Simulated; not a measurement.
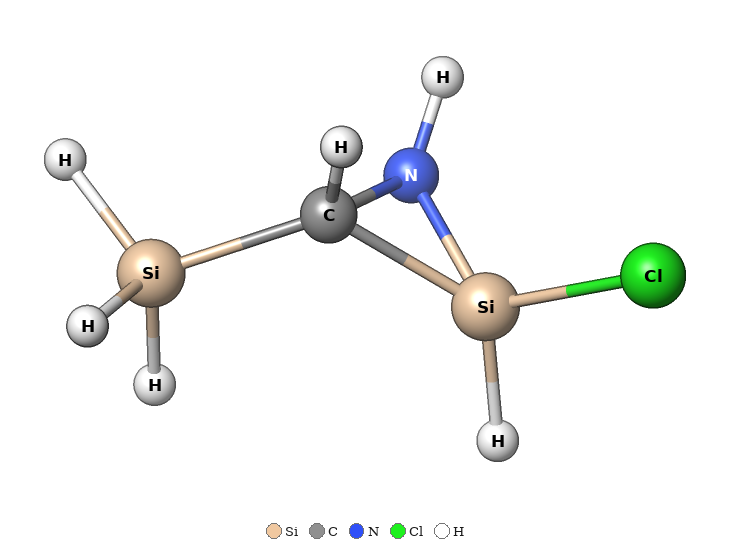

Starting geometry of the run.

The calculation was set up as follows.

```yaml
crystal:
  periodic: [false, false, false]
  atoms:
    - {symbol: Si, position_ang: [-0.946796, 0.997938, -1.069936]}
    - {symbol: C, position_ang: [0.462672, 0.211774, -0.142969]}
    - {symbol: N, position_ang: [0.470160, -1.320786, -0.182571]}
    - {symbol: Si, position_ang: [0.334051, -0.741394, 1.405492]}
    - {symbol: Cl, position_ang: [1.935868, -0.746527, 2.670320]}
    - {symbol: H, position_ang: [-0.824202, 0.770730, -2.536336]}
    - {symbol: H, position_ang: [-2.231502, 0.411638, -0.605732]}
    - {symbol: H, position_ang: [-0.958236, 2.464380, -0.812186]}
    - {symbol: H, position_ang: [1.440481, 0.686631, -0.257119]}
    - {symbol: H, position_ang: [1.268097, -1.754803, -0.621776]}
    - {symbol: H, position_ang: [-0.884994, -1.036584, 2.173312]}
basis:
  gaussian: {orbitals: def2-SVP}
hamiltonian: {xc: {name: r2SCAN}, dispersion: d4}
md: {timestep: 0.5 fs, n_steps: 50, ensemble: nvt_langevin, temperature: 700, initial_velocities: maxwell_boltzmann, friction: 0.01, seed: 289}
```

It was started with:

```sh
dft run in.yaml --threads 4 --pin off --events-out ev --progress --plain --max-ram 10444MiB
```

Output (its end):

```
mean field -30887.73682096 eV, -1135.1033917104 hartree, gradient 2.6e-5 eV, S^2 0.000000; 1 other end points of the search recorded, 0 dependent functions left out
the calculation of the forces begins
reference -30887.73683190 eV, -1135.1033921124 hartree; 32, 32 occupied and 80, 80 virtual orbitals, 1265 factors
md step    50: t =    25.00 fs  T =   464.1 K  F+E_penalty+E_count = -30887.80915763 eV  E_kin = 0.659829 eV  (31 SCF iters, 3 dispersion substeps)
Total energy: -30887.80916857 eV, -1135.1060504360 hartree
Atom 0 at    -0.955795     0.905650    -1.176224 Å, force    -0.236836    -0.554075     0.969602 eV/Å
Atom 1 at     0.482223     0.263101    -0.095636 Å, force    -0.503390    -0.669982     0.307116 eV/Å
Atom 2 at     0.596508    -1.336834    -0.187743 Å, force     1.829322     0.474070     0.381149 eV/Å
Atom 3 at     0.315744    -0.768723     1.490742 Å, force     0.021940    -0.029712    -1.462973 eV/Å
Atom 4 at     1.968693    -0.677059     2.763356 Å, force    -0.430588    -0.062411    -0.124166 eV/Å
Atom 5 at    -0.435567     0.936487    -2.528594 Å, force     0.180915    -0.069735    -0.956548 eV/Å
Atom 6 at    -2.060886    -0.208141    -1.095089 Å, force     0.489229     1.229533     0.012100 eV/Å
Atom 7 at    -1.252334     2.404066    -0.878013 Å, force    -0.193712    -1.041841     0.086201 eV/Å
Atom 8 at     1.365838     0.932418    -0.278016 Å, force    -0.069236    -0.779043     0.500506 eV/Å
Atom 9 at     1.565394    -1.735252    -0.519493 Å, force    -2.192526     1.125455     0.866539 eV/Å
Atom 10 at    -0.978206    -1.210737     2.237202 Å, force     1.104881     0.377742    -0.579525 eV/Å
Dipole moment:     0.058043     0.032931     0.053525 e Å
```

Self-consistency was reached.

Timing: the calculation behind this (11 atoms in its input) needed 84 s (wall time) on 4 threads (processor not recorded). The program was a development build.
